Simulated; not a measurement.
# ClH6NOSi: the cost of one run

Method: RKS PBE0-D4/def2-SVP.

### Step 1. The system as given

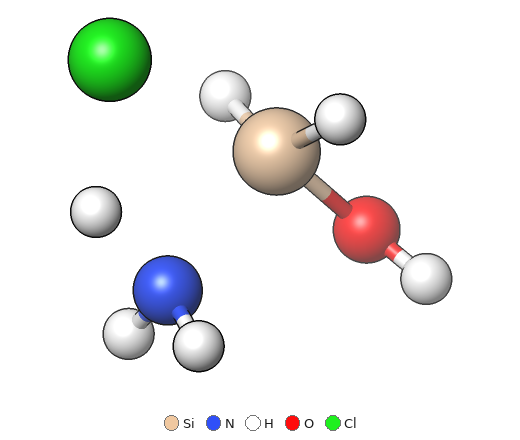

The starting structure, seen from a chosen angle (silicon light orange, nitrogen blue, hydrogen white, oxygen red, chlorine green).

Coordinates:

```xyz
10

Si   -0.4801    0.5141   -0.5541
N     0.6131   -0.6602    0.8342
H     0.5431    1.1157   -1.3909
H    -1.7579    0.8606    0.0243
O    -1.0934   -0.7272   -1.4225
H     0.8801    0.4541    1.5145
Cl    0.4004    2.1025    1.1541
H     1.4542   -1.1149    0.5160
H     0.0507   -1.2932    1.3811
H    -0.6101   -1.2515   -2.0567
```

### Step 2. Pulling towards end A

Springs on the bonds that form and break draw the guess towards this end; the thresholds are loose.

Input file input.yaml:

```yaml
crystal:
  periodic: [false, false, false]
  atoms:
    - { symbol: Si, position_ang: [-0.4801, 0.5141, -0.5541] }
    - { symbol: "N", position_ang: [0.6131, -0.6602, 0.8342] }
    - { symbol: H, position_ang: [0.5431, 1.1157, -1.3909] }
    - { symbol: H, position_ang: [-1.7579, 0.8606, 0.0243] }
    - { symbol: O, position_ang: [-1.0934, -0.7272, -1.4225] }
    - { symbol: H, position_ang: [0.8801, 0.4541, 1.5145] }
    - { symbol: Cl, position_ang: [0.4004, 2.1025, 1.1541] }
    - { symbol: H, position_ang: [1.4542, -1.1149, 0.516] }
    - { symbol: H, position_ang: [0.0507, -1.2932, 1.3811] }
    - { symbol: H, position_ang: [-0.6101, -1.2515, -2.0567] }
basis:
  gaussian: { orbitals: def2-SVP }
hamiltonian:
  xc: pbe0
  dispersion: d4
relax:
  f_tol: 0.15
  max_steps: 25
  restrain:
    - { distance: [0, 6], at: 3.43, k: 30.0 }
    - { distance: [5, 1], at: 2.32, k: 30.0 }
    - { distance: [0, 1], at: 1.82, k: 30.0 }
    - { distance: [5, 6], at: 1.33, k: 30.0 }
```

Started as:

```bash
$ dft run input.yaml --threads 2 --pin off --max-ram 3072MiB --backend cpu --events-out ev --progress --plain --runs-dir out
```

What time and memory should one allow on 2 threads of Intel Xeon Platinum 8488C (Sapphire Rapids), shared host?

About 16 s, with a peak of 0.21 GiB.
